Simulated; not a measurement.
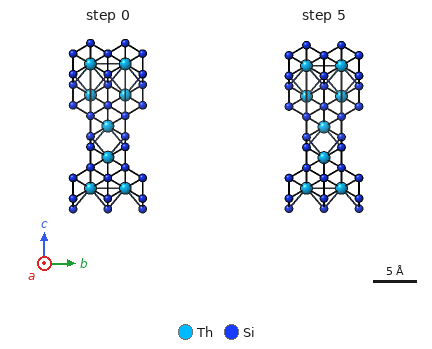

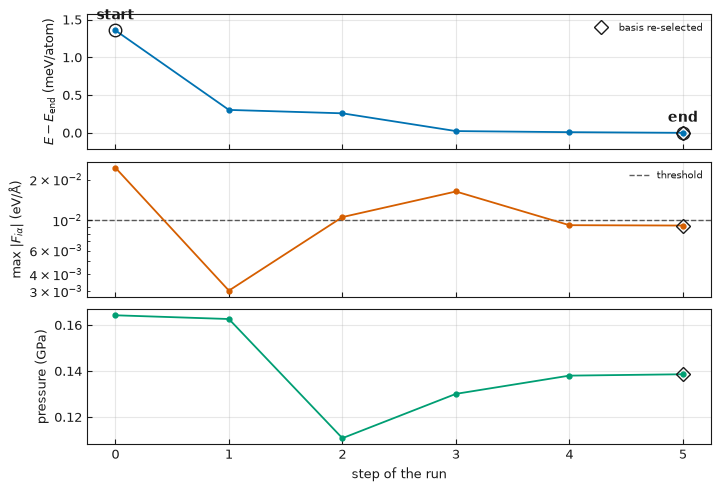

First and last geometry of a relaxation of a crystal of ThSi₂ (built on the ThSi2 type), with the history of the run. A ball-and-stick model of the conventional cell (2 times the calculation's cell), seen along the a axis. Lengths and directions refer to the drawn axes.

These are results of DFT PBEsol, scalar-relativistic, plane waves, PAW, not measurements.

The input:
```yaml
crystal:
  lattice:
    - [-2.030812171, 2.030812171, 7.2600158396]
    - [2.030812171, -2.030812171, 7.2600158396]
    - [2.030812171, 2.030812171, -7.2600158396]
  atoms:
    - { symbol: Th, position: [0.0, 0.0, 0.0] }
    - { symbol: Th, position: [0.75, 0.25, 0.5] }
    - { symbol: Si, position: [0.4172721572, 0.4172721572, 0.0] }
    - { symbol: Si, position: [0.1672721572, 0.6672721572, 0.5] }
    - { symbol: Si, position: [0.3327278428, 0.8327278428, 0.5] }
    - { symbol: Si, position: [0.5827278428, 0.5827278428, 0.0] }
basis:
  ecutwfc: 420
  ecutrho_ratio: 4
kpoints:
  mp_grid: { grid: [10, 10, 10] }
hamiltonian:
  xc: pbesol
scf:
  occupations: { method: gaussian, width: 0.05 }
output:
  forces: true
  stress: true
  eigenvalues: true
relax:
  f_tol: 0.01
  max_steps: 40
  cell: { stress_tol: 0.1, fix: [volume] }
```

Run as
```bash
dft run input.yaml --threads 4 --pin off --max-ram 8192MiB --backend cpu --events-out ev --progress --plain --runs-dir out
```

Did the run converge, and what did it change?

Answer. It converged. The largest moves relative to the cell, 0.008 Å, are those of Si3, Si4, Si5 and Si6. Si3 goes along −c. Th stays in place. The drawn cell changes at constant volume: a = b 4.062 → 4.090 Å (+0.7 %), c 14.520 → 14.321 Å (−1.4 %). Among the contacts that change: Th1–Si4 3.166 → 3.143 Å, Si3–Si6 2.402 → 2.385 Å, Th1–Si3 3.113 → 3.128 Å, Si3–Si5 2.373 → 2.368 Å. The space group stays I4_1/amd (No. 141). The energy falls by 1.4 meV per atom in 4 accepted moves (5 points after the start). The largest force component goes from 0.024 to 0.0092 eV/Å. The pressure goes from 0.16 to 0.14 GPa. The SCF was repeated once at an unchanged geometry on a basis and grid sized afresh for the cell, which shifted the energy by less than 0.05 meV per atom at most.

```csv
step,"E − E(0), meV/atom","largest force component, eV/Å","pressure, GPa",note
0,0.00,0.0245,0.16,
1,-1.05,0.0030,0.16,
2,-1.10,0.0106,0.11,
3,-1.33,0.0163,0.13,
4,-1.35,0.0092,0.14,
5,-1.36,0.0092,0.14,"same geometry, new basis"
```

Timing: a run of the PBEsol fixed-volume relaxation behind this (6 atoms in its input) took 22 s on 4 threads of Intel Xeon Platinum 8559C (Emerald Rapids), with a peak memory of 0.7 GiB. The host was shared, and the program was a development build.
